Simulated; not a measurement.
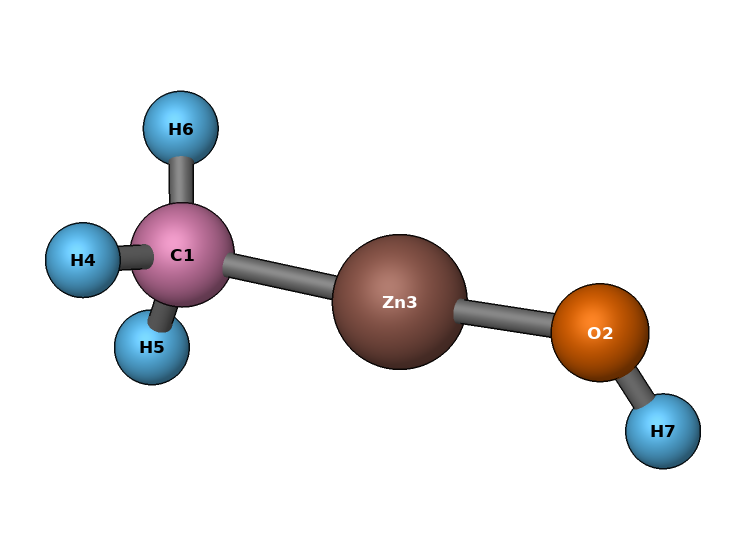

The questions are on Mulliken charges. The computed structure is the end point of a PBE0-D4/def2-TZVP optimisation. No frequency run is at hand to confirm it as a minimum. Level of theory: RKS PBE0-D4/def2-TZVP.

List the Mulliken charges.

| atom | value (e) |
| --- | --- |
| C1 | −0.58 |
| O2 | −0.66 |
| Zn3 | 0.51 |
| H4 | 0.14 |
| H5 | 0.14 |
| H6 | 0.14 |
| H7 | 0.31 |

Mulliken values depend strongly on the basis set and can even reverse the polarity of a bond.

The PBE0-D4/def2-TZVP run behind this (7 atoms in its input) took 6 s on 2 threads of AMD EPYC 9R45. The host was shared with other jobs. The program was a development build.
